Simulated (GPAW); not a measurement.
# Ru chain with two Na atoms in line: one junction, four ways to compute it

The conductance of a Ru chain with two Na atoms in line at zero bias, for electrons of each energy, on one geometry (GPAW), by PBE and DZP basis; PBE and SZP basis; PBE and SZ basis; revPBE and DZP basis. SZ, SZP and DZP are atomic-orbital bases of growing size. The atoms stand where they were built, without relaxation. Both spins are treated alike.

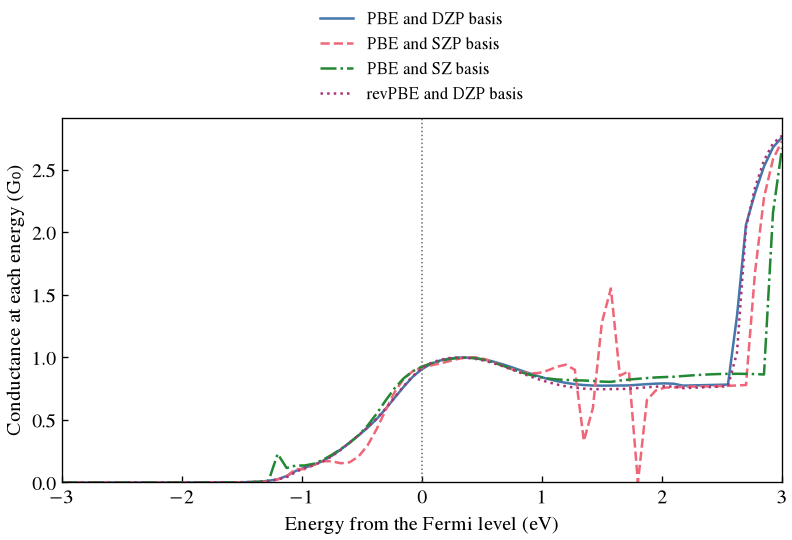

| run | conductance at the Fermi level (G₀ = 2e²/h) |
| --- | --- |
| PBE and DZP basis | 0.905 |
| PBE and SZP basis | 0.919 |
| PBE and SZ basis | 0.925 |
| revPBE and DZP basis | 0.912 |

At the Fermi level the conductances lie within 3 % of each other. The largest difference from the first one anywhere in the window is 1.7 G₀. Peaks and dips narrower than the step between energies can be missed or misdrawn.

Measured cost of this study's runs, whether or not they are used above (GPAW, transmission, NaRu7, 16 atoms, k-mesh 1×1×2, transverse mesh 1×1), all on 1 thread of Arm Neoverse N1, shared host:

| level | basis | wall time |
| --- | --- | --- |
| PBE, LCAO | dzp | 7.1 min |
| PBE, LCAO | szp(dzp) | 4 min |
| PBE, LCAO | sz(dzp) | 3.5 min |
| revPBE, LCAO | dzp | 7.1 min |
